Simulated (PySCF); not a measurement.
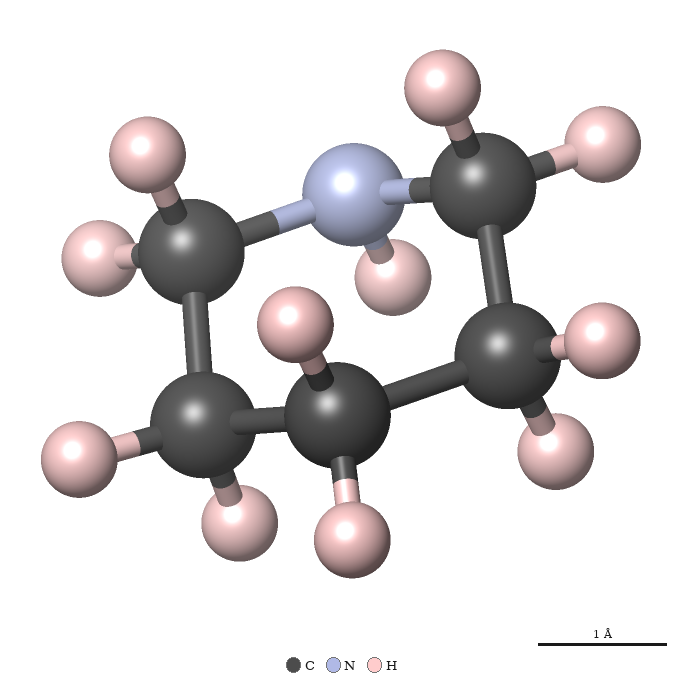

A ball-and-stick model of a molecule. Every bond is drawn as one stick, whatever its order.

The computed structure is the end point of a GFN2-xTB optimisation. No frequency run is at hand to confirm it as a minimum.

What does the picture show?

Formula C₅H₁₁N. As SMILES it reads `C1CCNCC1`. Independent rings (smallest set): 1 of 6 members. Among its groups: secondary amine. The point group is Cs. Coordination: 5 C tetrahedral; 1 N trigonal pyramidal.

The parts below concern this one geometry. Atoms keep their numbers from picture to picture.

### Excitation

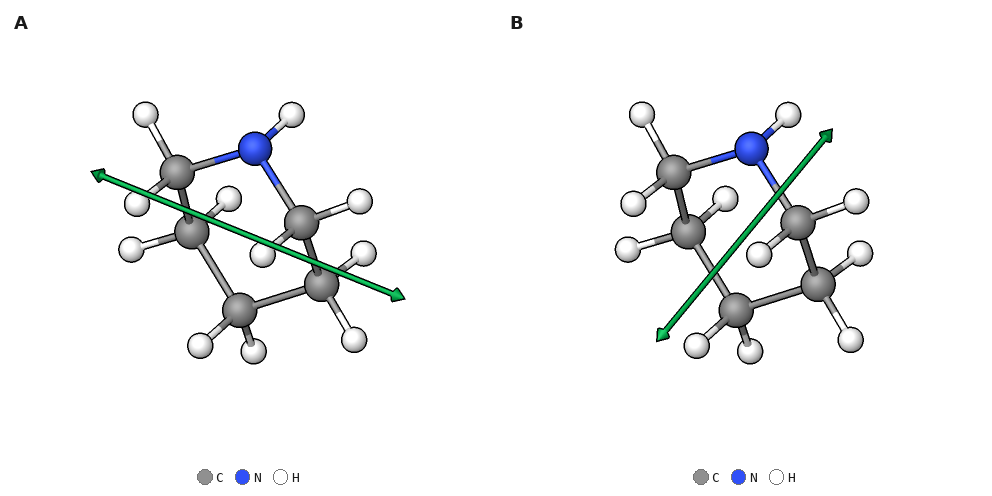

The double arrows show the directions of two transition dipoles from the ground state (lengths mean nothing). No frequency run is at hand to confirm it as a minimum. Level of theory: TDDFT PBE0/def2-SVPD, vertical, gas phase, core orbitals frozen in the response (PySCF 2.14.0).

**One belongs to singlet state 2 and one to singlet state 3. Which is which?**

A: state 3, 6.54 eV (189 nm), oscillator strength 0.029, mainly HOMO → LUMO+2 (weight 0.98).
B: state 2, 6.31 eV (196 nm), oscillator strength 0.020, mainly HOMO → LUMO+1 (weight 0.94).

### Polarisability

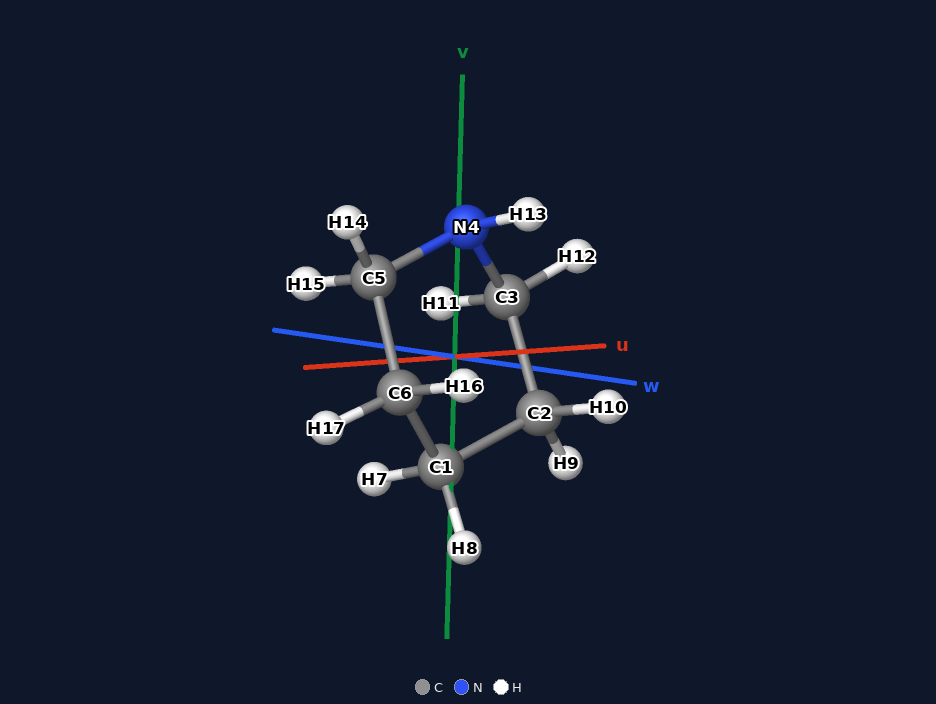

The lines u, v and w are the principal axes of the static dipole polarisability. No frequency run is at hand to confirm it as a minimum. Computed with PBE0/def2-SVPD (PySCF 2.14.0).

**Along which axis is the molecule most polarisable, and along which least?**

Most along w, least along u.

**Give the three principal values.**

u 60.2, v 67.5, w 70.3 bohr³; mean 66.0, anisotropy 9.1 bohr³.

### Charges

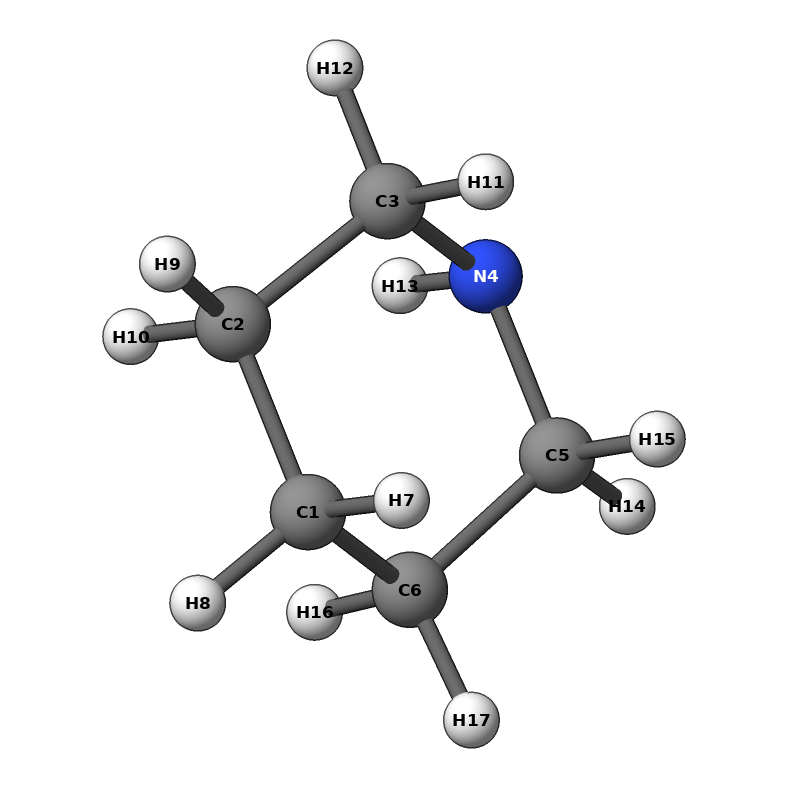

The questions are on Mulliken charges. No frequency run is at hand to confirm it as a minimum. Method: PBE0/pcSseg-1, gas phase (PySCF 2.14.0).

List the Mulliken charges.

| atom | value (e) |
| --- | --- |
| C1 | −0.23 |
| C2 | −0.24 |
| C3 | −0.05 |
| N4 | −0.47 |
| C5 | −0.05 |
| C6 | −0.24 |
| H7 | 0.11 |
| H8 | 0.12 |
| H9 | 0.11 |
| H10 | 0.10 |
| H11 | 0.11 |
| H12 | 0.12 |
| H13 | 0.16 |
| H14 | 0.12 |
| H15 | 0.11 |
| H16 | 0.10 |
| H17 | 0.11 |

### Quadrupole coupling

No frequency run is at hand to confirm it as a minimum. Electric field gradients from the ground-state density, PBE0/pcSseg-1 (PySCF 2.14.0), non-relativistic apart from any core potentials.

Give the largest field-gradient component, the quadrupole coupling constant and the asymmetry for 14N at N4 (Q = 20.44 mb), 2H at H7 (Q = 2.86 mb), 2H at H8 (Q = 2.86 mb), 2H at H9 (Q = 2.86 mb), 2H at H10 (Q = 2.86 mb).

| atom | V_zz (a.u.) | e²qQ/h (MHz) | η |
| --- | --- | --- | --- |
| N4 | −1.218 | −5.85 | 0.05 |
| H7 | 0.303 | 0.203 | 0.01 |
| H8 | 0.305 | 0.205 | 0.01 |
| H9 | 0.308 | 0.207 | 0.01 |
| H10 | 0.302 | 0.203 | 0.01 |

Mulliken values depend strongly on the basis set and can even reverse the polarity of a bond.

Wall times with 17 atoms in the input: PBE0/pcSseg-1 NMR shielding, 25 s; TDDFT PBE0/def2-SVPD, 30 s. They ran on one thread of Intel Xeon Platinum 8375C. The times give a sense of scale, and aren't a controlled comparison. The hosts were shared, so the times are rough.
